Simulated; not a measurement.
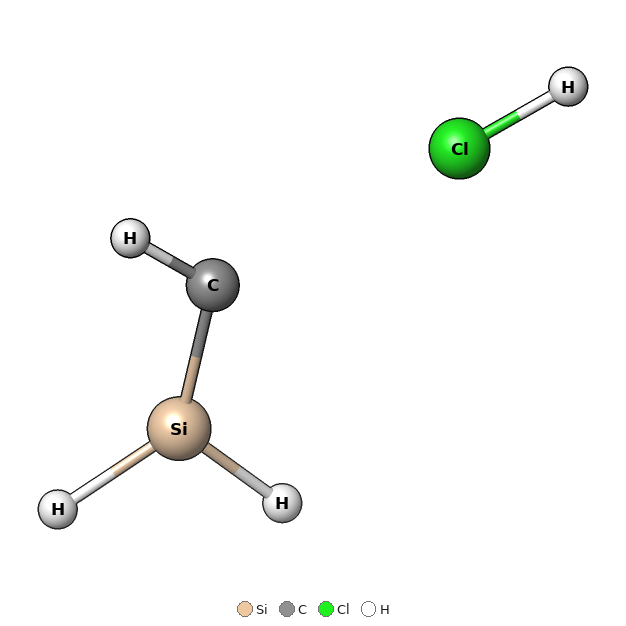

The species has charge −1 and is a spin singlet. The computed structure is the end point of a PBE0-D4/def2-TZVPD optimisation. No frequency run is at hand to confirm it as a minimum. Level of theory: RHF-CCSD(T), frozen core/def2-TZVPPD.

Question: What is the T1 diagnostic?

Answer: 0.020.

The CCSD(T)/def2-TZVPPD run behind this (7 atoms in its input) took 64 s of wall time on 2 threads of Arm Neoverse V1. The host was shared with other jobs. The program was a development build.
